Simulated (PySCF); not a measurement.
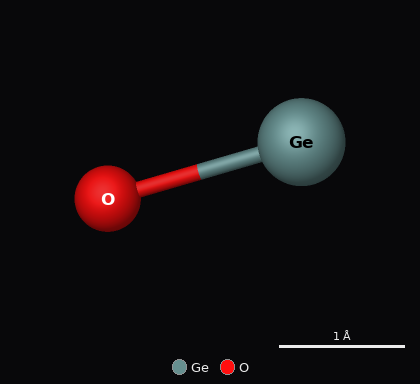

A diatomic species, drawn at its HSE06/3-21G bond length. Charge 0, singlet. Program: PySCF 2.14.0; non-relativistic.

Give the equilibrium distance, the harmonic wavenumber and the dissociation energy to ground-configuration atoms with HSE06/3-21G; LDA/3-21G; r2SCAN/3-21G.

The species is GeO.

| level | r_e (Å) | ω_e (cm⁻¹) | D_e (eV) |
| --- | --- | --- | --- |
| HSE06/3-21G | 1.630 | 1058 | 6.60 |
| LDA/3-21G | 1.630 | 1035 | 8.66 |
| r2SCAN/3-21G | 1.639 | 1038 | 7.11 |

The run warned: spin symmetry breaks on the stretched side.
